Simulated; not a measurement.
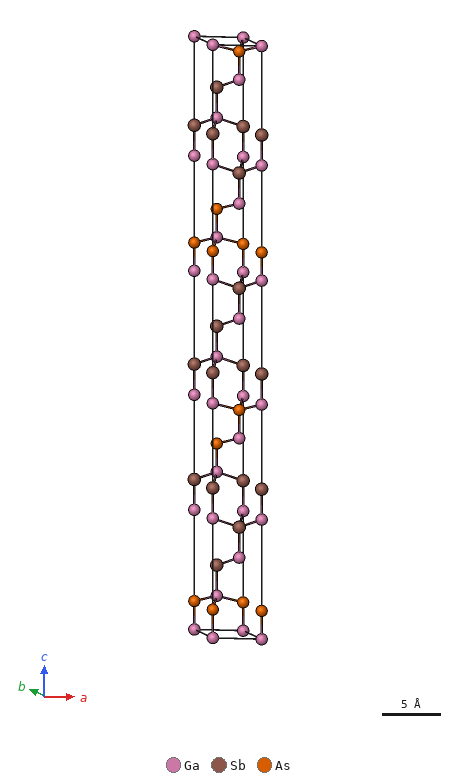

Fig. 1: The structure as given in the input (ball-and-stick view of the cell 3 times as large as that of the calculation, set on its symmetry axes, seen slightly off an axis). An atom can appear more than once, as a periodic image.

Run report: Ga5Sb3As2, band-structure calculation (part 1 of 2)

The run: band-structure calculation of Ga5Sb3As2 (10 atoms in the cell). Method and program: DFT PBE, scalar-relativistic, plane waves, PAW, no spin polarisation.

The structure was made by a generator, so it may or may not be a known phase.

### Input file
```yaml
crystal:
  lattice:
    - [2.134322125, 1.2322514534, 17.4110538328]
    - [-2.134322125, 1.2322514534, 17.4110538328]
    - [0.0, -2.4645029068, 17.4110538328]
  atoms:
    - { symbol: Ga, position: [0.9999111198, 0.9999111198, 0.9999111198] }
    - { symbol: Ga, position: [0.6044857974, 0.6044857974, 0.6044857974] }
    - { symbol: Ga, position: [0.2016039207, 0.2016039207, 0.2016039207] }
    - { symbol: Ga, position: [0.7986730407, 0.7986730407, 0.7986730407] }
    - { symbol: Ga, position: [0.3955449651, 0.3955449651, 0.3955449651] }
    - { symbol: Sb, position: [0.2528203341, 0.2528203341, 0.2528203341] }
    - { symbol: Sb, position: [0.8499656234, 0.8499656234, 0.8499656234] }
    - { symbol: Sb, position: [0.4471326986, 0.4471326986, 0.4471326986] }
    - { symbol: As, position: [0.6520918811, 0.6520918811, 0.6520918811] }
    - { symbol: As, position: [0.0477706191, 0.0477706191, 0.0477706191] }
basis:
  ecutwfc: 420
kpoints:
  mp_grid: { grid: [12, 12, 12] }
  band_path:
    path:
      - [[0.0, 0.0, 0.0], [-0.5, -0.5, -0.5], [-0.5, -0.17000598, -0.82999402]]
      - [[-0.17000598, 0.17000598, -0.5], [0.0, 0.0, -0.5], [0.0, 0.0, 0.0], [0.0, 0.33500299, -0.33500299]]
      - [[-0.33500299, 0.0, -0.66499701], [-0.5, 0.0, -0.5], [0.0, 0.0, 0.0]]
    npoints: 14
hamiltonian:
  xc: pbe
scf:
  occupations: { method: gaussian, width: 0.1 }
  n_extra_bands: 25
output:
  forces: true
  stress: true
  eigenvalues: true
  populations: true
  dos: { projected: true, de: 0.02, nscf_kmesh: { grid: [15, 15, 15] } }
  bader: true
  write_density: true
  write_potential: true
  elf: true
  volumetric_format: npy
```

Machine: 4 threads of Intel Xeon @ 2.50GHz (Skylake/Cascade Lake), 189 GiB of memory available, shared host.

Launch command:
```bash
dft run input.yaml --threads 4 --pin off --max-ram 8192MiB --backend cpu --events-out ev --progress --plain --runs-dir out
```

### What the program printed
```
basis.fft_grid_basis auto: the FFT boxes are laid along the combinations [[1, -1, 0], [0, 1, 0], [0, -1, 1]] of the cell's own vectors, 4.269, 17.585 and 4.269 Å long. The dense box has 30×120×30 points. Along the cell's own vectors, as sized, it would have 120×120×120, 16.00 times as many. Of the 6 symmetry operations that the crystal satisfies within crystal.symmetry.tolerance (time reversal apart; of a slab, those that keep its plane) the dense box along the cell's own vectors carries 6, and the one as laid loses 4 of those. basis.fft_grid_basis: typed keeps the cell's own vectors: state it where this run's energies or levels are differenced outside the engine with another run's, or held beside a run that keeps those vectors. Those combinations have planes normal to reciprocal vector 3, as the cell's own vectors have. Each planar average written beside output.write_density, output.write_potential has a row for each plane of the box: 30. The volumetric files lie along those combinations, not along the cell's own vectors: a cube or XSF file states them, and fields.json those of NumPy files.
scf.n_extra_bands = 25 over 70 filled bands (N_el = 140.0): the run solves 95 bands
Engine: dft, x86_64-unknown-linux-gnu
Pseudopotentials: kind: paw
Pseudopotential: Ga, paw, valence charge 13, recommended cutoff 420 eV (normal), Ga.paw
Pseudopotential: Sb, paw, valence charge 15, recommended cutoff 420 eV (normal), Sb.paw
Pseudopotential: As, paw, valence charge 15, recommended cutoff 420 eV (normal), As.paw
Functional definition: PBE
  parameter kappa = 0.804
  parameter beta = 0.06672455060314922
  exchange = pbe_x(kappa = kappa, mu = beta*pi^2/3)
  correlation = pbe_c(beta = beta)
Crystal: 10 atoms, lattice volume = 274.749 Å³
Basis set: ecut = 420 eV, 5327 PW (Γ), FFT grids on a1−a2, a2, −a2+a3, exchange–correlation on 60×240×60 points (8 copies of the dense FFT grid, shifted against one another)
Bands: 95, of which v1, the nominal top of the filled ones, is band 70 counted from 1 (69 counted from 0)
Symmetry: 6 space group operations
Space group: R3m (ITA 160), of the structure as read, at distance tolerance 6.5e-5 Å
k-points: 189 of 1728 (time reversal used)
Non-local potential: Ga, projectors of the file, l = 0: 2, l = 1: 2, l = 2: 3, l = 3: 1
Non-local potential: Sb, projectors of the file, l = 0: 2, l = 1: 2, l = 2: 2, l = 3: 2
Non-local potential: As, projectors of the file, l = 0: 2, l = 1: 2, l = 2: 3, l = 3: 1
PAW form: soft (Blöchl's): semilocal exchange-correlation on the pseudo side does not see the compensation charge
PAW one-centre angular grid: Ga, 590 points (default); XC on 64 Gauss nodes
PAW one-centre angular grid: Sb, 590 points (default); XC on 64 Gauss nodes
PAW one-centre angular grid: As, 590 points (default); XC on 64 Gauss nodes
Initial density: superposition of atomic densities (neutral atoms: chi_scale 0, normalization atom), corrected by the library's trained network
Initial wavefunctions: pseudopotential atomic-orbital guess
Functional: x = pbe(κ = 0.804, μ = 0.2195149727645171), c = pbe(β = 0.06672455060314922)
SCF iter   1: F=—  HF=-48082.958806 eV  |F-HF|=—  |Δ(HF+E_count)|=         —  Δρ=1.97e-3  dr2=1.02e-1  ethr=1.77e-3  ⟨swp⟩=6.0  Hψ=69514  notcnv=0  defer=601
preconditioner: auto → LDOS  [metal: Δε(μ)=0.009 eV  Ē_g=15.471 eV  σ=0.100 eV  W_gap=0.05  n_scr=72 (ndim 8)  ℏωp=21.3 eV  f_vac=0.102  D(μ)=0.34/eV (n_scr^D=2)  β→1.0]
SCF iter   2: F=—  HF=-48083.034894 eV  |F-HF|=—  |Δ(HF+E_count)|=   7.61e-2  Δρ=4.23e-3  dr2=1.08e0  ethr=7.30e-5  ⟨swp⟩=2.0  Hψ=28433  notcnv=0  defer=3560
SCF iter   3: F=—  HF=-48082.942598 eV  |F-HF|=—  |Δ(HF+E_count)|=   9.23e-2  Δρ=8.40e-4  dr2=1.21e-2  ethr=7.30e-5  ⟨swp⟩=2.9  Hψ=28284  notcnv=0  defer=3411
SCF iter   4: F=—  HF=-48082.941083 eV  |F-HF|=—  |Δ(HF+E_count)|=   1.51e-3  Δρ=3.49e-4  dr2=1.77e-3  ethr=8.66e-6  ⟨swp⟩=2.8  Hψ=31295  notcnv=0  defer=999
SCF iter   5: F=—  HF=-48082.940741 eV  |F-HF|=—  |Δ(HF+E_count)|=   3.42e-4  Δρ=1.30e-4  dr2=4.85e-4  ethr=1.26e-6  ⟨swp⟩=2.0  Hψ=24753  notcnv=0  defer=999
SCF iter   6: F=—  HF=-48082.940673 eV  |F-HF|=—  |Δ(HF+E_count)|=   6.83e-5  Δρ=5.28e-5  dr2=1.83e-5  ethr=3.47e-7  ⟨swp⟩=2.0  Hψ=16609  notcnv=0  defer=999
SCF iter   7: F=—  HF=-48082.940548 eV  |F-HF|=—  |Δ(HF+E_count)|=   1.25e-4  Δρ=1.86e-5  dr2=3.81e-6  ethr=1.31e-8  ⟨swp⟩=2.0  Hψ=22584  notcnv=0  defer=999
SCF iter   8: F=—  HF=-48082.940548 eV  |F-HF|=—  |Δ(HF+E_count)|=   4.24e-7  Δρ=6.59e-6  dr2=7.72e-7  ethr=2.72e-9  ⟨swp⟩=2.0  Hψ=22429  notcnv=0  defer=1000
SCF iter   9: F=—  HF=-48082.940548 eV  |F-HF|=—  |Δ(HF+E_count)|=   5.06e-8  Δρ=2.91e-6  dr2=1.10e-7  ethr=5.51e-10  ⟨swp⟩=2.0  Hψ=22264  notcnv=0  defer=1000
SCF iter  10: F=-48082.940548 eV  HF=-48082.940548 eV  |F-HF|=1.38e-9  |Δ(HF+E_count)|=  8.88e-10  Δρ=8.72e-7  dr2=2.68e-9  ethr=7.14e-11  ⟨swp⟩=14.9  Hψ=125972  notcnv=0
SCF 1 converged in 10 iterations: F = -48082.940548 eV  dr2 = 2.68e-9
  greatest PAW one-centre occupation: 0.999 electrons in one spin orbital (limit 2), on the As atom at site 8 (counted from 0), in its partial waves of l = 2
```

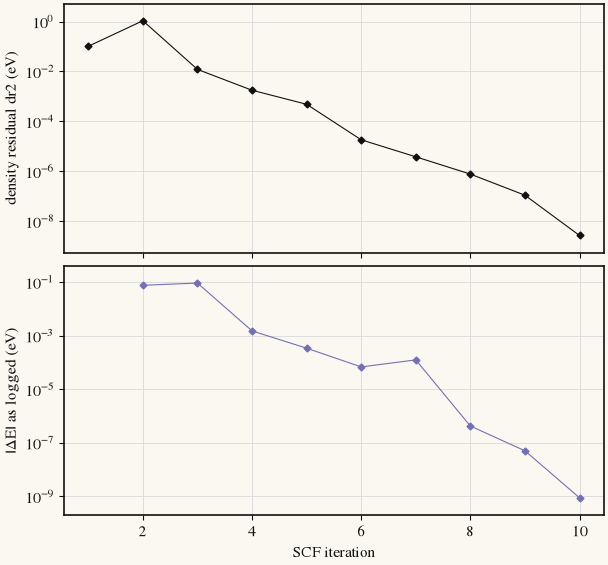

Fig. 2: Convergence of the self-consistent field: density residual dr2 and size of the energy change against the SCF iteration. The residual comes down, with one marked jump up, by a factor of about 10, at step 2.

```
NSCF: frozen V_eff on 101 k-points
NSCF: frozen V_eff on 344 k-points
SCF converged after 10 iterations
Free energy (F): -48082.940548 eV
Harris-Foulkes:  -48082.940548 eV  (|F-HF|=1.38e-9)
Internal energy: -48082.938738 eV  (E = F + TS)
E sigma→0 (E₀):  -48082.939643 eV
Entropy (-TS):   -0.001809 eV (-0.181 meV/atom)
Fermi energy:    7.452040 eV
--- Per-component energies (eV) ---
  E_band       = -1485.496371
  E_kinetic    = 1401.834473
  E_local      = -20179.816221  (includes V_loc(G=0)·N_el)
  E_nonlocal   = 1869.561290
  E_hartree    = 9617.827351
  E_xc         = -915.955075
  E_vxc        = -732.806908  (∫ρ·V_xc dr)
  E_paw        = -27342.851211  (= ΣΔE_a)
  E_vpaw       = -3079.922979  (= ΣTr[D̂ρ^β])
  E_aug_tail   = -0.000570  (compensation charges beyond the density's cutoff)
  E_ewald      = -12533.538774
  E_smearing   = -0.001809  (= −TS)
  E_closure    = 0.000000  (closes the sum)
  Σ components = -48082.940548   (vs F -48082.940548, Δ=0.00e0)
--- Forces (eV/Å), atoms counted from 1 ---
  atom   1  Ga     0.00000000     0.00000000    -0.00108982
  atom   2  Ga     0.00000000     0.00000000    -0.00509062
  atom   3  Ga     0.00000000     0.00000000    -0.00110988
  atom   4  Ga     0.00000000     0.00000000    -0.00107067
  atom   5  Ga     0.00000000     0.00000000     0.00426061
  atom   6  Sb     0.00000000    -0.00000000     0.00117718
  atom   7  Sb     0.00000000    -0.00000000     0.00141504
  atom   8  Sb    -0.00000000    -0.00000000     0.00232330
  atom   9  As     0.00000000    -0.00000000     0.00074921
  atom  10  As     0.00000000    -0.00000000    -0.00157118
  max |Σ_I F_I| component: 6.85e-6 eV/Å
--- Stress (GPa, compression-positive) ---
       -0.003264       0.000000       0.000000
        0.000000      -0.003264       0.000000
        0.000000       0.000000       0.001158
  P = ⅓ Tr σ = -0.0018 GPa (-0.018 kbar)
--- Band table (eV; the first three rows and the last of 189) ---
  k-point 0: bands = ["-28.1736", "-28.1736", "-28.1564", "-28.1553", "-28.1553", "-28.1224", "-28.1224", "-28.1118", "-28.1087", "-28.1087", "-21.3002", "-21.2941", "-21.2941", "-21.2852", "-21.2830", "-21.2830", "-21.2764", "-21.2764", "-21.2652", "-21.2652", "-21.2323", "-21.2244", "-21.2244", "-21.2063", "-21.2063", "-7.7718", "-7.7375", "-7.7375", "-7.7145", "-7.6997", "-7.6997", "-7.6761", "-7.6761", "-7.6334", "-7.6334", "-7.5459", "-7.5281", "-7.5263", "-7.5263", "-7.5132", "-7.5132", "-7.4885", "-7.4836", "-7.4836", "-7.4719", "-7.4719", "-7.4578", "-7.4578", "-7.4122", "-7.4122", "-4.7503", "-4.1069", "-3.7857", "-3.1296", "-2.7559", "1.4011", "1.5342", "3.9437", "4.0047", "5.8406", "5.8406", "6.2931", "6.2931", "6.7296", "6.7296", "6.7445", "7.0426", "7.0426", "7.1658", "7.2679", "7.4765", "7.4765", "8.2777", "8.4739", "8.6982", "10.3650", "10.3820", "10.3820", "11.0256", "11.0256", "11.0685", "11.0685", "11.2948", "11.2948", "11.4158", "11.4158", "11.6236", "11.9951", "13.5400", "14.1147", "14.2671", "14.8632", "15.0932", "15.3007", "15.3007"]
```

Cost: the PBE single point behind this (10 atoms in its input) took 14 min on 4 threads of Intel Xeon at 2.5 GHz (Skylake/Cascade Lake). The machine was shared, so the time is rough. The program was a development build.
